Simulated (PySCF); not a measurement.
**C2H4F2S (SMILES FCSCF) at 5 levels**

We compute a comparison of 5 runs (HF/3-21G, HF/def2-SVP, BP86/STO-3G, TPSS/cc-pVDZ, PBE/def2-TZVP) of C2H4F2S. 

The results are computed with PySCF 2.14.0.

### Step 1. Starting point

The species is C2H4F2S (9 atoms), meant as a singlet with charge 0. SMILES: `FCSCF`. The coordinates come from a GFN2-xTB relaxation. This is one conformer, not always the lowest.

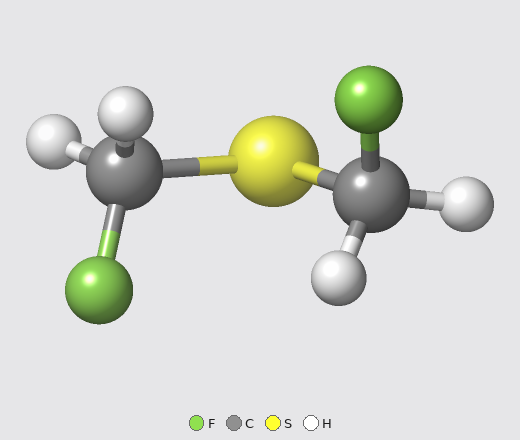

The structure, seen from a chosen angle (fluorine green, carbon grey, sulfur yellow, hydrogen white).

### Step 2. Energy and gradient at HF/3-21G (run 1)

geometry.xyz reads:

```xyz
9

F      0.209210    -0.331020    -1.924700
C      0.888130     0.371850    -0.977230
S      0.954980    -0.534260     0.595970
C     -0.804910    -0.418360     1.028570
F     -1.154870     0.859680     1.341830
H      0.375340     1.325600    -0.829310
H      1.915080     0.510300    -1.319300
H     -1.413280    -0.738170     0.178440
H     -0.969690    -1.045620     1.905730
```

calc.py reads:

```python
import pyscf.grad
from pyscf import gto, scf

mol = gto.M(
    atom='geometry.xyz',
    spin=0,
    max_memory=1860,
    verbose=4,
    basis='3-21g',
)

mf = scf.RHF(mol)
mf.conv_tol = 1e-10
mf.kernel()
if not mf.converged:
    mf = mf.newton().run(mf.mo_coeff, mf.mo_occ)

etot = mf.e_tot
print('E(%s) = %.9f' % ('HF', etot))
grad = mf.Gradients().kernel()
mf.analyze()
```

Run with:

```
OMP_NUM_THREADS=1 python calc.py
```

Log:

```text
PySCF version 2.14.0

[... 87 lines left out ...]
MO #1   energy= -91.3222781485482  occ= 2
[... 7 lines left out ...]
MO #9   energy= -6.59621619108415  occ= 2
[... 7 lines left out ...]
MO #17  energy= -0.698998121785053 occ= 2
[... 7 lines left out ...]
MO #25  energy= -0.390227544571313 occ= 2
[... 7 lines left out ...]
MO #33  energy= 0.378209878739273  occ= 0
[... 7 lines left out ...]
MO #41  energy= 0.988098082362876  occ= 0
[... 7 lines left out ...]
MO #49  energy= 1.88484844087093   occ= 0
[... 7 lines left out ...]
MO #57  energy= 4.04229942463649   occ= 0
[... 69 lines left out ...]
Dipole moment(X, Y, Z, Debye):  0.12171, -0.06746,  0.06067
```

It took 2.4 s on 1 thread of Arm Neoverse V1, shared host; peak memory 0.12 GiB.

### Step 3. Energy and gradient at HF/def2-SVP (run 2)

mol.xyz reads:

```xyz
9

F      0.209210    -0.331020    -1.924700
C      0.888130     0.371850    -0.977230
S      0.954980    -0.534260     0.595970
C     -0.804910    -0.418360     1.028570
F     -1.154870     0.859680     1.341830
H      0.375340     1.325600    -0.829310
H      1.915080     0.510300    -1.319300
H     -1.413280    -0.738170     0.178440
H     -0.969690    -1.045620     1.905730
```

input.py reads:

```python
import pyscf.grad
from pyscf import gto, scf

system = gto.M(
    atom='mol.xyz',
    basis='def2-svp',
    charge=0,
    verbose=3,
    max_memory=1860,
)

myscf = scf.RHF(system)
myscf.conv_tol = 1e-10
myscf.kernel()
if not myscf.converged:
    myscf = myscf.newton().run(myscf.mo_coeff, myscf.mo_occ)

e_final = myscf.e_tot
print(f'total energy: {e_final:.8f} hartree')
grad = myscf.Gradients().kernel()
myscf.analyze()
```

Run with:

```
OMP_NUM_THREADS=1 python input.py
```

Log:

```text
converged SCF energy = -674.099069889602
[... 15 lines left out ...]
MO #6   energy= -8.96947629847816  occ= 2
[... 10 lines left out ...]
MO #17  energy= -0.718199207159843 occ= 2
[... 10 lines left out ...]
MO #28  energy= 0.226170424198437  occ= 0
[... 10 lines left out ...]
MO #39  energy= 0.722035885181367  occ= 0
[... 10 lines left out ...]
MO #50  energy= 1.00280395772143   occ= 0
[... 10 lines left out ...]
MO #61  energy= 1.64626975586576   occ= 0
[... 10 lines left out ...]
MO #72  energy= 2.18327872812698   occ= 0
[... 10 lines left out ...]
MO #83  energy= 3.1766522128137    occ= 0
[... 10 lines left out ...]
MO #94  energy= 4.19869399659406   occ= 0
[... 10 lines left out ...]
Dipole moment(X, Y, Z, Debye):  0.26183, -0.14645,  0.14853
```

It took 6.6 s on 1 thread of Arm Neoverse V1, shared host; peak memory 0.19 GiB.

Runs 3 to 4 aren't shown in full; the table further down has their settings and results.

### Step 4. Energy and gradient at PBE/def2-TZVP (run 5)

start.xyz reads:

```xyz
9
C2H4F2S
F      0.209210    -0.331020    -1.924700
C      0.888130     0.371850    -0.977230
S      0.954980    -0.534260     0.595970
C     -0.804910    -0.418360     1.028570
F     -1.154870     0.859680     1.341830
H      0.375340     1.325600    -0.829310
H      1.915080     0.510300    -1.319300
H     -1.413280    -0.738170     0.178440
H     -0.969690    -1.045620     1.905730
```

run.py reads:

```python
from pyscf import gto, dft

system = gto.Mole()
system.atom = 'start.xyz'
system.verbose = 3
system.basis = 'def2-tzvp'
system.max_memory = 1860
system.charge = 0
system.build()

mf = dft.RKS(system, xc='pbe')
mf.grids.level = 5
mf.conv_tol = 1e-10
mf.kernel()
if not mf.converged:
    mf = mf.newton().run(mf.mo_coeff, mf.mo_occ)

e_tot = mf.e_tot
print('Final energy', e_tot)
grad = mf.nuc_grad_method().kernel()
mf.analyze()
```

Run with:

```
OMP_NUM_THREADS=1 python run.py
```

Log:

```text
converged SCF energy = -676.14829000938
[... 18 lines left out ...]
MO #9   energy= -5.6937863370129   occ= 2
[... 21 lines left out ...]
MO #31  energy= 0.067444315454457  occ= 0
[... 21 lines left out ...]
MO #53  energy= 0.499834858410449  occ= 0
[... 21 lines left out ...]
MO #75  energy= 1.38476062092024   occ= 0
[... 21 lines left out ...]
MO #97  energy= 1.8648630561624    occ= 0
[... 21 lines left out ...]
MO #119 energy= 2.69113557031987   occ= 0
[... 21 lines left out ...]
MO #141 energy= 3.62098382986522   occ= 0
[... 21 lines left out ...]
MO #163 energy= 7.07310444939748   occ= 0
[... 21 lines left out ...]
MO #185 energy= 56.6393939013238   occ= 0
[... 10 lines left out ...]
Dipole moment(X, Y, Z, Debye):  0.07232, -0.04015,  0.03261
```

Run time: 2.1 min. Hardware: 1 thread of Arm Neoverse V1, shared host; peak memory 2.6 GiB.

### Step 5. Overview of the runs

| run | level | integration grid | energy (Eh) | dipole moment (D) | HOMO energy (eV) | LUMO energy (eV) | wall time |
| --- | --- | --- | --- | --- | --- | --- | --- |
| 1 | HF/3-21G | – | -670.957366 | 0.15 | -10.62 | 5.03 | 2.4 s |
| 2 | HF/def2-SVP | – | -674.099070 | 0.33 | -10.44 | 4.77 | 6.6 s |
| 3 | BP86/STO-3G | 5 | -668.219904 | 0.23 | -2.25 | 5.16 | 11 s |
| 4 | TPSS/cc-pVDZ | 5 | -676.536731 | 0.02 | -6.07 | 0.11 | 67 s |
| 5 | PBE/def2-TZVP | 5 | -676.148290 | 0.09 | -6.18 | -0.54 | 2.1 min |

### Step 6. Summary of results

| quantity | value |
| --- | --- |
| run 5: total energy | -676.14829 Eh |
| run 5: dipole moment | 0.09 D |
| run 5: HOMO energy | -6.18 eV |
| run 5: LUMO energy | -0.54 eV |
| run 5: HOMO–LUMO gap | 5.64 eV |
| run 5: largest force on an atom | 1.286 eV/Å |

The dipole moment (its size) runs from 0.02 D (TPSS/cc-pVDZ) to 0.33 D (HF/def2-SVP). The two ends differ in method and basis. The two dipoles point in opposite directions. The HOMO–LUMO gap runs from 5.64 eV (PBE/def2-TZVP) to 15.65 eV (HF/3-21G). Totals of different functionals can't be ranked against each other. In run 3 the basis is minimal, so the values are rough. All runs together took 3.6 min, the longest 2.1 min.
